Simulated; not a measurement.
# Gate voltage at the highest density: 1T-NiTe2 monolayer

A layer charged from two gates alike needs a voltage that grows with the carrier density; the slope is e over the total capacitance.

**Method.** Plane waves with PAW datasets (the program's set soft_2), PBE-D3(BJ); isolated slab, charged sheets 5 Å from the outer atoms behind model barriers, atoms held, Fermi-Dirac smearing of 0.02585 eV. The voltage is that of the gates (their mean) against the layer's Fermi level, from the uncharged case, which has no gap over 0.05 eV.

```
  run  added electrons (10¹³ per cm²)  gate voltage (V)
run 1                            1.00              0.33
run 2                            3.00              0.98
run 3                            6.00              1.95
run 4                           10.00                 ?
```

Q: Estimate the withheld value from the rows shown.

A least-squares line through the 3 rows shown has slope 0.3239 and intercept 0.0070; no row lies more than 0.01 V off it. The capacitance is 1.602/0.3239 = 4.95 µF/cm², against 3.54 µF/cm² for plates 5 Å apart in vacuum on both sides; it is the larger, as where the added charge has its centre outside the outer atoms (not examined here). At 10.00 it gives 0.3239 × 10.00 + 0.0070 = 3.25 V, beyond the rows fitted. Rounding and scatter of the rows alone allow about ±0.013 V there.

The run itself gives 3.22 V: a miss of −0.03 V, or 0.9 % of the value. The capacitance rises a little towards the highest density.

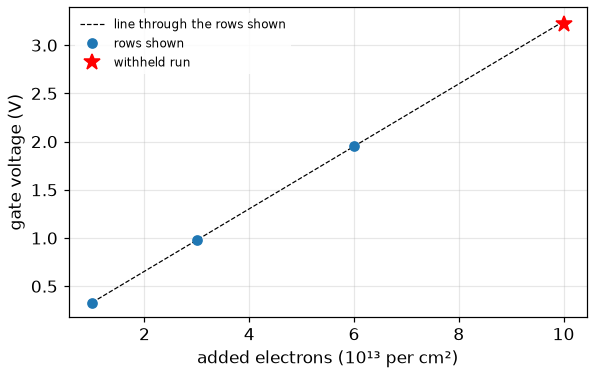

The fit and the withheld run.

Caveats: The gates are model sheets, not atoms, and low densities sample few k-points. Spin-orbit coupling is left out, which changes the bands of elements this heavy.

Wall times in the study that this comes from, which may hold more runs than are used here (PBE-D3(BJ), NiTe2, 3 atoms, cutoff 420 eV), all on 4 threads of Arm Neoverse N1, shared host:

| run | charge | k-mesh | wall time |
| --- | --- | --- | --- |
| cell relaxation | 0 | 12×12×1 | 85 s |
| SCF, bands and DOS | 0 | 42×42×1 | 2.3 min |
| SCF | -0.011662 | 42×42×1 | 2.4 min |
| SCF | -0.034984 | 42×42×1 | 2.4 min |
| SCF | -0.069966 | 42×42×1 | 2.4 min |
| SCF | -0.116612 | 42×42×1 | 2.4 min |
| SCF | +0.011662 | 42×42×1 | 2.3 min |
| SCF | +0.034984 | 42×42×1 | 2.5 min |
| SCF, bands and DOS | +0.069966 | 42×42×1 | 2.6 min |
| SCF, bands and DOS | +0.116612 | 42×42×1 | 2.9 min |

[Logs are printed without paths, hosts, clocks, repeated set-up lines and the standing remarks that a program may print on its own settings, such as how far it seeks lower states.]
